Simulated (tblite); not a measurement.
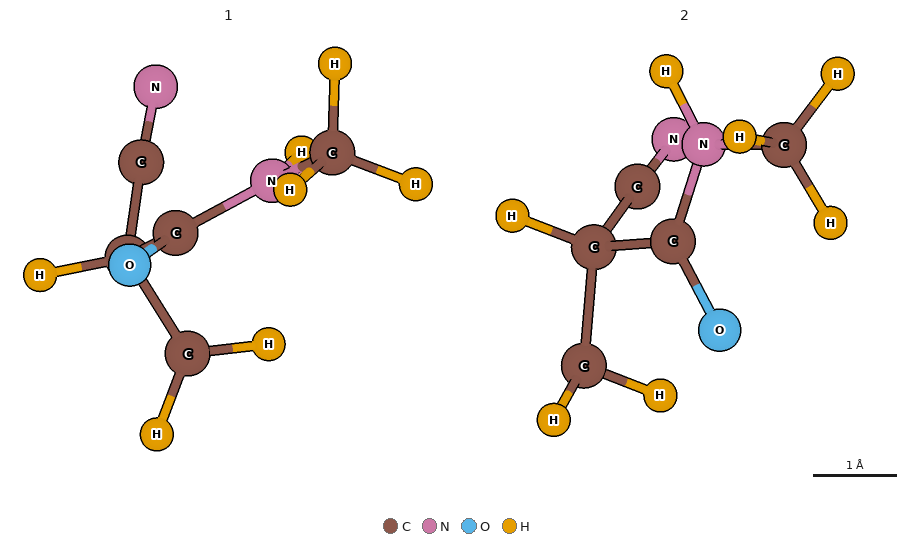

Two geometries of C₅H₇N₂O (multiplicity 2), drawn at one scale. One is the start of a relaxation, the other its converged end. The picture is a ball-and-stick view, seen from a free direction.

Computed with GFN2-xTB geometry optimisation, gas phase in tblite 0.8.0. 

**Which one is relaxed?**

Structure 1 is the relaxed one. The atom that moves furthest after the best rigid fit is the O atom (2.08 Å). By element the largest moves are O 2.08 Å, H 1.74 Å, N 1.18 Å, C 0.74 Å. Some distances before and after: C–C 1.474 → 1.573 Å, C–N 1.413 → 1.341 Å, C–O 1.277 → 1.205 Å, C–C 1.517 → 1.469 Å. Bond angles that change, for instance: C–C–N 125.0° → 113.2°, O–C–N 117.0° → 125.8°, C–C–H 111.7° → 120.2°. Among other motions, groups turn about C–C by about 105°. The energy falls by 91.3 kJ/mol in 211 geometry steps.

The GFN2-xTB geometry optimisation behind this (15 atoms in its input) took 0.98 s on one thread of Arm Neoverse V2, with a peak memory of 0.18 GiB. The host was shared, so the time is rough.
